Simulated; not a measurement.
# Rh wire along [111], 19 atoms a period: bands along the axis

Aim: is the Rh wire along [111], 19 atoms a period a metal or a semiconductor?

Program: an electronic-structure code. Level of theory: DFT PBE, plane waves, PAW; relaxation of a wire's period; PAW set soft_1, in the first sound run; inputs show where later runs differ. Results are calculated unless marked as measured.

### 1. The structure

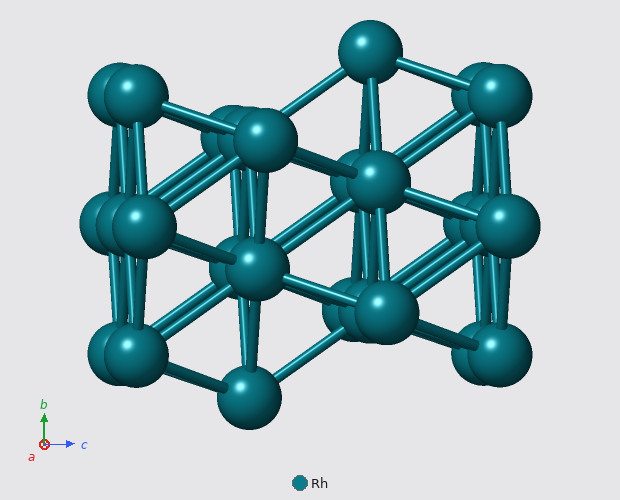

Start, viewed from the side, with the c axis across the page; rhodium blue. Some periodic images of atoms are drawn too.

The cell holds 19 atoms: 19 Rh. Cell: a = 12.216 Å, b = 13.054 Å, c = 6.634 Å, α = 90.0°, β = 90.0°, γ = 90.0°. Vacuum lies along a and b. The structure's axis is c.

### 2. Relaxing the period

Band widths follow the bond lengths, so the wire is relaxed first. The atoms and the third cell vector are free; the box across stays fixed as vacuum. A Fermi-Dirac smearing is set since the result may be a metal. The pressure printed is a third of the stress's trace over the whole box, vacuum included; only the stress along the axis is relaxed.

Input file input.yaml:

```yaml
crystal:
  lattice:
    - [12.216, 0.0, 0.0]
    - [0.0, 13.054, 0.0]
    - [0.0, 0.0, 6.633754593]
  atoms:
    - { symbol: Rh, position: [0.389170718, 0.320345907, 0.0] }
    - { symbol: Rh, position: [0.500017925, 0.500013935, 0.0] }
    - { symbol: Rh, position: [0.610865132, 0.320345907, 0.0] }
    - { symbol: Rh, position: [0.72171234, 0.500013935, 0.0] }
    - { symbol: Rh, position: [0.27832351, 0.61979262, 0.333333333] }
    - { symbol: Rh, position: [0.389170718, 0.440124592, 0.333333333] }
    - { symbol: Rh, position: [0.500017925, 0.61979262, 0.333333333] }
    - { symbol: Rh, position: [0.500017925, 0.260456565, 0.333333333] }
    - { symbol: Rh, position: [0.610865132, 0.440124592, 0.333333333] }
    - { symbol: Rh, position: [0.72171234, 0.61979262, 0.333333333] }
    - { symbol: Rh, position: [0.27832351, 0.38023525, 0.666666667] }
    - { symbol: Rh, position: [0.389170718, 0.559903277, 0.666666667] }
    - { symbol: Rh, position: [0.500017925, 0.38023525, 0.666666667] }
    - { symbol: Rh, position: [0.500017925, 0.739571305, 0.666666667] }
    - { symbol: Rh, position: [0.610865132, 0.559903277, 0.666666667] }
    - { symbol: Rh, position: [0.72171234, 0.38023525, 0.666666667] }
    - { symbol: Rh, position: [0.27832351, 0.500013935, 0.0] }
    - { symbol: Rh, position: [0.389170718, 0.679681962, 0.0] }
    - { symbol: Rh, position: [0.610865132, 0.679681962, 0.0] }
kpoints:
  mp_grid: { grid: [1, 1, 13] }
scf:
  occupations: { method: fermi_dirac, width: 0.05 }
hamiltonian:
  xc: pbe
  pseudopotentials: { kind: paw, paw: { folder: soft_1 } }
relax:
  cell: { fix: [a, b, alpha, beta, gamma] }
  max_steps: 45
  f_tol: 0.03
```

Launch:

```sh
$ dft run input.yaml --threads 4 --pin off --max-ram 16384MiB --backend cpu --events-out ev --progress --plain --runs-dir out
```

Numbers of over 12 decimals in the logs are rounded to 6 here.

The log of the run:

```text
Engine: dft, aarch64-unknown-linux-gnu
Pseudopotentials: kind: paw
Pseudopotential: Rh, paw, valence charge 17, recommended cutoff 420 eV (normal), soft_1/Rh.paw
Functional definition: PBE
  parameter kappa = 0.804
  parameter beta = 0.066725
  exchange = pbe_x(kappa = kappa, mu = beta*pi^2/3)
  correlation = pbe_c(beta = beta)
Crystal: 19 atoms, lattice volume = 1057.869 Å³
Basis set: ecut = 420 eV, 20621 PW (Γ), exchange–correlation on 180×180×90 points (8 copies of the dense FFT grid, shifted against one another)
Bands: 194, of which v1, the nominal top of the filled ones, is band 162 counted from 1 (161 counted from 0)
Symmetry: 4 space group operations
Space group: P2/m (ITA 10), of the structure as read, at distance tolerance 1.0e-4 Å
k-points: 7 of 13
Non-local potential: Rh, projectors of the file, l = 0: 3, l = 1: 2, l = 2: 2, l = 3: 1
PAW form: soft (Blöchl's): semilocal exchange-correlation on the pseudo side does not see the compensation charge
PAW one-centre angular grid: Rh, 590 points (default); XC on 64 Gauss nodes
Initial density: superposition of atomic densities (neutral atoms: chi_scale 0, normalization atom)
Initial wavefunctions: pseudopotential atomic-orbital guess
Functional: x = pbe(κ = 0.804, μ = 0.219515), c = pbe(β = 0.066725)
SCF iter   1: F=—  HF=-121639.208300 eV  |F-HF|=—  |Δ(HF+E_count)|=         —  Δρ=4.41e-2  dr2=3.56e1  ethr=3.10e-3  ⟨swp⟩=8.0  Hψ=5324  notcnv=0  defer=29
preconditioner: auto → LDOS  [metal: Δε(μ)=0.043 eV  Ē_g=4.279 eV  σ=0.050 eV  W_gap=0.21  n_scr=208 (ndim 8)  ℏωp=14.9 eV  f_vac=0.602  D(μ)=46.96/eV (n_scr^D=392)  β→1.0]
SCF iter   2: F=—  HF=-121645.599223 eV  |F-HF|=—  |Δ(HF+E_count)|=    6.39e0  Δρ=5.63e-2  dr2=5.99e1  ethr=3.10e-3  ⟨swp⟩=3.9  Hψ=3649  notcnv=0  defer=63
SCF iter   3: F=—  HF=-121631.148972 eV  |F-HF|=—  |Δ(HF+E_count)|=    1.45e1  Δρ=1.34e-2  dr2=2.21e0  ethr=3.10e-3  ⟨swp⟩=2.7  Hψ=2902  notcnv=0  defer=66
SCF iter   4: F=—  HF=-121630.585601 eV  |F-HF|=—  |Δ(HF+E_count)|=   5.63e-1  Δρ=2.76e-3  dr2=8.56e-2  ethr=6.84e-4  ⟨swp⟩=3.9  Hψ=3175  notcnv=0  defer=58
SCF iter   5: F=—  HF=-121630.579260 eV  |F-HF|=—  |Δ(HF+E_count)|=   6.34e-3  Δρ=9.77e-4  dr2=1.50e-2  ethr=2.65e-5  ⟨swp⟩=2.0  Hψ=2314  notcnv=0  defer=58
SCF iter   6: F=—  HF=-121630.580111 eV  |F-HF|=—  |Δ(HF+E_count)|=   8.51e-4  Δρ=3.05e-4  dr2=3.16e-3  ethr=4.66e-6  ⟨swp⟩=2.0  Hψ=1914  notcnv=0  defer=58
SCF iter   7: F=—  HF=-121630.580065 eV  |F-HF|=—  |Δ(HF+E_count)|=   4.65e-5  Δρ=1.39e-4  dr2=2.68e-4  ethr=9.78e-7  ⟨swp⟩=2.0  Hψ=1869  notcnv=0  defer=58
SCF iter   8: F=—  HF=-121630.580063 eV  |F-HF|=—  |Δ(HF+E_count)|=   1.44e-6  Δρ=4.80e-5  dr2=6.40e-5  ethr=8.28e-8  ⟨swp⟩=2.0  Hψ=1979  notcnv=0  defer=58
SCF iter   9: F=—  HF=-121630.580396 eV  |F-HF|=—  |Δ(HF+E_count)|=   3.33e-4  Δρ=2.23e-5  dr2=7.73e-6  ethr=1.98e-8  ⟨swp⟩=2.0  Hψ=1870  notcnv=0  defer=58
SCF iter  10: F=—  HF=-121630.580398 eV  |F-HF|=—  |Δ(HF+E_count)|=   1.94e-6  Δρ=9.48e-6  dr2=2.04e-6  ethr=2.39e-9  ⟨swp⟩=2.0  Hψ=1742  notcnv=0  defer=58
SCF iter  11: F=—  HF=-121630.580398 eV  |F-HF|=—  |Δ(HF+E_count)|=   2.25e-7  Δρ=3.95e-6  dr2=3.30e-7  ethr=6.31e-10  ⟨swp⟩=2.0  Hψ=1815  notcnv=0  defer=58
SCF iter  12: F=-121630.580398 eV  HF=-121630.580398 eV  |F-HF|=1.48e-8  |Δ(HF+E_count)|=   1.52e-8  Δρ=1.73e-6  dr2=3.43e-8  ethr=3.10e-11  ⟨swp⟩=4.0  Hψ=4301  notcnv=0
SCF 1 converged in 12 iterations: F = -121630.580398 eV  dr2 = 3.43e-8
  greatest PAW one-centre occupation: 1.000 electrons in one spin orbital (limit 2), on the Rh atom at site 1 (counted from 0), in its partial waves of l = 0
relax step   1: F+E_penalty+E_count = -121630.58039802 eV  Δ(F+E_penalty+E_count) = +0.000e0 eV  max|allowed force component| = 1.875e0 eV/Å  Δτ_max = 0.0000 Å  P = -4.232 GPa  Ω = 1057.869 Å³  fix = [a, b, alpha, beta, gamma]  reactions: a -3.615, b -3.692 GPa; alpha -0.001 GPa/rad  (12 SCF iters, dr2 threshold 1.00e-7 eV, accepted)
Crystal: 19 atoms, lattice volume = 1024.798 Å³
Basis set: ecut = 420 eV, 20011 PW (Γ), exchange–correlation on 180×180×90 points (8 copies of the dense FFT grid, shifted against one another)
Initial density: handed on by an earlier stage of this run
Initial wavefunctions: those handed on with the density
iter 1 solved again at ethr=3.01e-3 eV; its pass at ethr=3.10e-3 eV (dr2=9.74e0 eV) is discarded
SCF iter   1: F=—  HF=-121633.082454 eV  |F-HF|=—  |Δ(HF+E_count)|=         —  Δρ=2.13e-2  dr2=9.75e0  ethr=3.01e-3  ⟨swp⟩=1.6  Hψ=6343  notcnv=0
preconditioner: auto → LDOS  [metal: Δε(μ)=0.015 eV  Ē_g=4.459 eV  σ=0.050 eV  W_gap=0.08  n_scr=200 (ndim 8)  ℏωp=15.2 eV  f_vac=0.633  D(μ)=40.06/eV (n_scr^D=332)  β→1.0]
SCF iter   2: F=—  HF=-121632.592471 eV  |F-HF|=—  |Δ(HF+E_count)|=   4.90e-1  Δρ=9.54e-3  dr2=6.84e-1  ethr=3.01e-3  ⟨swp⟩=2.0  Hψ=1528  notcnv=0
SCF iter   3: F=—  HF=-121632.639237 eV  |F-HF|=—  |Δ(HF+E_count)|=   4.68e-2  Δρ=6.79e-3  dr2=7.21e-1  ethr=2.12e-4  ⟨swp⟩=2.3  Hψ=2329  notcnv=0  defer=60
SCF iter   4: F=—  HF=-121632.584746 eV  |F-HF|=—  |Δ(HF+E_count)|=   5.45e-2  Δρ=1.98e-3  dr2=4.00e-2  ethr=2.12e-4  ⟨swp⟩=2.0  Hψ=2057  notcnv=0  defer=60
SCF iter   5: F=—  HF=-121632.580586 eV  |F-HF|=—  |Δ(HF+E_count)|=   4.16e-3  Δρ=7.82e-4  dr2=1.25e-2  ethr=1.24e-5  ⟨swp⟩=3.0  Hψ=2626  notcnv=0  defer=60
SCF iter   6: F=—  HF=-121632.578598 eV  |F-HF|=—  |Δ(HF+E_count)|=   1.99e-3  Δρ=2.58e-4  dr2=8.18e-4  ethr=3.86e-6  ⟨swp⟩=2.6  Hψ=1916  notcnv=0  defer=60
SCF iter   7: F=—  HF=-121632.579216 eV  |F-HF|=—  |Δ(HF+E_count)|=   6.18e-4  Δρ=8.36e-5  dr2=1.20e-4  ethr=2.53e-7  ⟨swp⟩=2.0  Hψ=1932  notcnv=0  defer=60
SCF iter   8: F=—  HF=-121632.579237 eV  |F-HF|=—  |Δ(HF+E_count)|=   2.12e-5  Δρ=2.19e-5  dr2=9.38e-6  ethr=3.70e-8  ⟨swp⟩=2.3  Hψ=2030  notcnv=0  defer=60
SCF iter   9: F=-121632.579239 eV  HF=-121632.579240 eV  |F-HF|=2.50e-7  |Δ(HF+E_count)|=   2.71e-6  Δρ=7.79e-6  dr2=7.75e-7  ethr=5.88e-10  ⟨swp⟩=5.0  Hψ=4872  notcnv=0
SCF 2 converged in 9 iterations: F = -121632.579239 eV  dr2 = 7.75e-7
relax step   2: F+E_penalty+E_count = -121632.57923935 eV  Δ(F+E_penalty+E_count) = -1.999e0 eV  max|allowed force component| = 3.978e-1 eV/Å  Δτ_max = 0.1950 Å  P = +0.865 GPa  Ω = 1024.798 Å³  energy of the carried Pulay correction = +4.779e-3 eV  fix = [a, b, alpha, beta, gamma]  reactions: a +1.075, b +1.005 GPa; alpha +0.002 GPa/rad  (9 SCF iters, dr2 threshold 1.90e-6 eV, accepted)
Crystal: 19 atoms, lattice volume = 1024.880 Å³
iter 1 solved again at ethr=6.29e-5 eV; its pass at ethr=3.10e-3 eV (dr2=2.03e-1 eV) is discarded
[...]
relax step   4: F+E_penalty+E_count = -121632.66122785 eV  Δ(F+E_penalty+E_count) = -6.807e-3 eV  max|allowed force component| = 3.099e-2 eV/Å  Δτ_max = 0.0096 Å  P = -0.000 GPa  Ω = 1022.889 Å³  energy of the carried Pulay correction = +5.059e-3 eV  fix = [a, b, alpha, beta, gamma]  reactions: a +0.056, b -0.011 GPa; alpha -0.001 GPa/rad  (7 SCF iters, dr2 threshold 6.55e-7 eV, accepted)
[...]
relax step   5: F+E_penalty+E_count = -121632.66189333 eV  Δ(F+E_penalty+E_count) = -6.655e-4 eV  max|allowed force component| = 6.783e-3 eV/Å  Δτ_max = 0.0053 Å  P = +0.049 GPa  Ω = 1021.584 Å³  energy of the carried Pulay correction = +5.251e-3 eV  fix = [a, b, alpha, beta, gamma]  reactions: a +0.080, b +0.009 GPa; alpha -0.003 GPa/rad  (7 SCF iters, dr2 threshold 6.00e-8 eV, accepted)
[...]
relax step   6: F+E_penalty+E_count = -121632.66194604 eV  Δ(F+E_penalty+E_count) = -5.270e-5 eV  max|allowed force component| = 2.552e-3 eV/Å  Δτ_max = 0.0011 Å  P = +0.031 GPa  Ω = 1022.131 Å³  energy of the carried Pulay correction = +5.171e-3 eV  fix = [a, b, alpha, beta, gamma]  reactions: a +0.078, b +0.008 GPa; alpha -0.002 GPa/rad  (7 SCF iters, dr2 threshold 8.44e-9 eV, accepted)
Initial wavefunctions: pseudopotential atomic-orbital guess (no wavefunctions were taken with the density)
iter 1 solved again at ethr=1.35e-6 eV; its pass at ethr=3.10e-3 eV (dr2=4.36e-3 eV) is discarded
SCF iter   1: F=—  HF=-121632.653876 eV  |F-HF|=—  |Δ(HF+E_count)|=         —  Δρ=7.72e-5  dr2=1.09e-5  ethr=1.35e-6  ⟨swp⟩=4.7  Hψ=9703  notcnv=0
eigensolver tolerance schedule: the retry pair's looser diagonalisation over-reported the residual by 398.36 of it (diagonalisation noise at 0.21 of the residual, at the tolerance the schedule requests for it); recorded, not acted on — ethr = c·dr2/N_el stays at c = 1.0e-1
SCF iter   2: F=—  HF=-121632.654427 eV  |F-HF|=—  |Δ(HF+E_count)|=   5.52e-4  Δρ=3.71e-5  dr2=7.55e-6  ethr=3.38e-9  ⟨swp⟩=3.0  Hψ=2958  notcnv=0
SCF iter   3: F=—  HF=-121632.654425 eV  |F-HF|=—  |Δ(HF+E_count)|=   2.34e-6  Δρ=1.04e-5  dr2=1.04e-6  ethr=2.34e-9  ⟨swp⟩=2.0  Hψ=2395  notcnv=0
SCF iter   4: F=—  HF=-121632.654425 eV  |F-HF|=—  |Δ(HF+E_count)|=   1.59e-7  Δρ=2.73e-6  dr2=7.76e-8  ethr=3.23e-10  ⟨swp⟩=2.9  Hψ=2611  notcnv=0
SCF iter   5: F=—  HF=-121632.654425 eV  |F-HF|=—  |Δ(HF+E_count)|=   6.10e-9  Δρ=7.65e-7  dr2=4.97e-9  ethr=2.40e-11  ⟨swp⟩=2.9  Hψ=2597  notcnv=0
SCF iter   6: F=—  HF=-121632.654425 eV  |F-HF|=—  |Δ(HF+E_count)|=   2.20e-9  Δρ=3.66e-7  dr2=2.74e-9  ethr=1.54e-12  ⟨swp⟩=2.4  Hψ=2173  notcnv=0
SCF iter   7: F=—  HF=-121632.654425 eV  |F-HF|=—  |Δ(HF+E_count)|=  4.37e-11  Δρ=1.40e-7  dr2=5.10e-10  ethr=1.00e-12  ⟨swp⟩=1.1  Hψ=1359  notcnv=0
SCF iter   8: F=-121632.654425 eV  HF=-121632.654425 eV  |F-HF|=0.00e0  |Δ(HF+E_count)|=  4.37e-11  Δρ=4.88e-8  dr2=5.58e-11  ethr=1.00e-12  ⟨swp⟩=4.6  Hψ=3913  notcnv=0
SCF 7 converged in 8 iterations: F = -121632.654425 eV  dr2 = 5.58e-11
relax step   7: F+E_penalty+E_count = -121632.65442466 eV  Δ(F+E_penalty+E_count) = +7.521e-3 eV  max|allowed force component| = 3.295e-3 eV/Å  Δτ_max = 0.0000 Å  P = +0.041 GPa  Ω = 1022.131 Å³  fix = [a, b, alpha, beta, gamma]  reactions: a +0.085, b +0.016 GPa; alpha -0.002 GPa/rad  stress off target by 2.23e-2 GPa on what of the cell is left free  SCF on the basis re-selected at this cell (its energy is not comparable with the rows above)  (8 SCF iters)
basis re-selected at this cell: Δ(F+E_penalty+E_count) = +7.521e-3 eV, ΔP = +0.010 GPa vs the last step (what re-selecting the basis moved, of the pressure what is left beyond the Pulay correction that the steps carried, after the strain that the cell walked since its last selection, with what the two solves' SCF thresholds leave and, on support functions, any second-order correction that the steps lacked; it is no m [...]
SCF converged after 8 iterations
Free energy (F): -121632.654425 eV
Harris-Foulkes:  -121632.654425 eV  (|F-HF|=0.00e0)
Internal energy: -121632.299380 eV  (E = F + TS)
E sigma→0 (E₀):  -121632.476902 eV
Entropy (-TS):   -0.355045 eV (-18.687 meV/atom)
Fermi energy:    2.454540 eV
--- Per-component energies (eV) ---
  E_band       = -7886.308389
  E_kinetic    = 10195.903592
  E_local      = -195273.671122  (includes V_loc(G=0)·N_el)
  E_nonlocal   = 5708.320544
  E_hartree    = 90883.750412
  E_xc         = -3804.905611
  E_vxc        = -4770.088880  (∫ρ·V_xc dr)
  E_paw        = -68479.591672  (= ΣΔE_a)
  E_vpaw       = -5514.276150  (= ΣTr[D̂ρ^β])
  E_aug_tail   = 0.001263  (compensation charges beyond the density's cutoff)
  E_ewald      = 39137.893214
  E_smearing   = -0.355045  (= −TS)
  E_closure    = 0.000000  (closes the sum)
  Σ components = -121632.654425   (vs F -121632.654425, Δ=0.00e0)
--- Forces (eV/Å), atoms counted from 1 ---
  atom   1  Rh     0.00056892     0.00107980    -0.00006129
  atom   2  Rh     0.00000000     0.00000000     0.00000000
  atom   3  Rh    -0.00056892     0.00107980    -0.00006129
  atom   4  Rh    -0.00106586     0.00000000     0.00000000
  atom   5  Rh    -0.00252358     0.00166641     0.00279443
  atom   6  Rh     0.00003548    -0.00012682    -0.00172025
  atom   7  Rh     0.00000000    -0.00051938    -0.00188486
  atom   8  Rh    -0.00000000    -0.00329451     0.00251349
  atom   9  Rh    -0.00003548    -0.00012682    -0.00172025
  atom  10  Rh     0.00252358     0.00166641     0.00279443
  atom  11  Rh    -0.00252358    -0.00166641    -0.00279443
  atom  12  Rh     0.00003548     0.00012682     0.00172025
  atom  13  Rh     0.00000000     0.00051938     0.00188486
  atom  14  Rh     0.00000000     0.00329451    -0.00251349
  atom  15  Rh    -0.00003548     0.00012682     0.00172025
  atom  16  Rh     0.00252358    -0.00166641    -0.00279443
  atom  17  Rh     0.00106586     0.00000000     0.00000000
  atom  18  Rh     0.00056892    -0.00107980     0.00006129
  atom  19  Rh    -0.00056892    -0.00107980     0.00006129
  max |Σ_I F_I| component: 4.34e-19 eV/Å
--- Stress (GPa, compression-positive) ---
        0.085221       0.000000       0.000000
        0.000000       0.016170       0.001862
        0.000000       0.001862       0.022292
  P = ⅓ Tr σ = 0.0412 GPa (0.412 kbar)
--- Relaxed structure (6 steps of the walk, 6 accepted, 1 SCFs on fresh bases) ---
  F+E_penalty+E_count = -121632.65442466 eV   max|allowed force component| = 3.295e-3 eV/Å   (the final SCF, on the basis selected at the relaxed cell)
  cell:  # Å, volume = 1022.1310 Å³
    - [12.216, 0.0, 0.0]
    - [0.0, 13.054, 0]
    - [0.0, 0, 6.409644]
  atoms:
    - { symbol: Rh, position: [0.392574, 0.325812, 6.914902072530474e-5] }
    - { symbol: Rh, position: [0.500017925, 0.500014, 0] }
    - { symbol: Rh, position: [0.607461, 0.325812, 6.914902072530474e-5] }
    - { symbol: Rh, position: [0.714837, 0.500014, 0] }
    - { symbol: Rh, position: [0.288977, 0.614090, 0.324932] }
    - { symbol: Rh, position: [0.385390, 0.438106, 0.336242] }
    - { symbol: Rh, position: [0.500017925, 0.623657, 0.336199] }
    - { symbol: Rh, position: [0.500017925, 0.271965, 0.325178] }
    - { symbol: Rh, position: [0.614646, 0.438106, 0.336242] }
    - { symbol: Rh, position: [0.711059, 0.614090, 0.324932] }
    - { symbol: Rh, position: [0.288977, 0.385938, 0.675068] }
    - { symbol: Rh, position: [0.385390, 0.561922, 0.663758] }
    - { symbol: Rh, position: [0.500017925, 0.376370, 0.663801] }
    - { symbol: Rh, position: [0.500017925, 0.728063, 0.674822] }
    - { symbol: Rh, position: [0.614646, 0.561922, 0.663758] }
    - { symbol: Rh, position: [0.711059, 0.385938, 0.675068] }
    - { symbol: Rh, position: [0.285199, 0.500014, 0] }
    - { symbol: Rh, position: [0.392574, 0.674216, -6.914902072530465e-5] }
    - { symbol: Rh, position: [0.607461, 0.674216, -6.914902072530465e-5] }
```

Elapsed: 3.8 min, on 4 threads of Arm Neoverse V1, shared host; peak memory 3.8 GiB.

(Part 1 of 2 ends here.)

[Logs are printed without paths, hosts, clocks, repeated set-up lines and the standing remarks that a program may print on its own settings, such as how far it seeks lower states.]

[Hosts, paths, dates, database ids (printed as entryN), source tags and the programs' standing remarks are cut or masked in the printed files.]
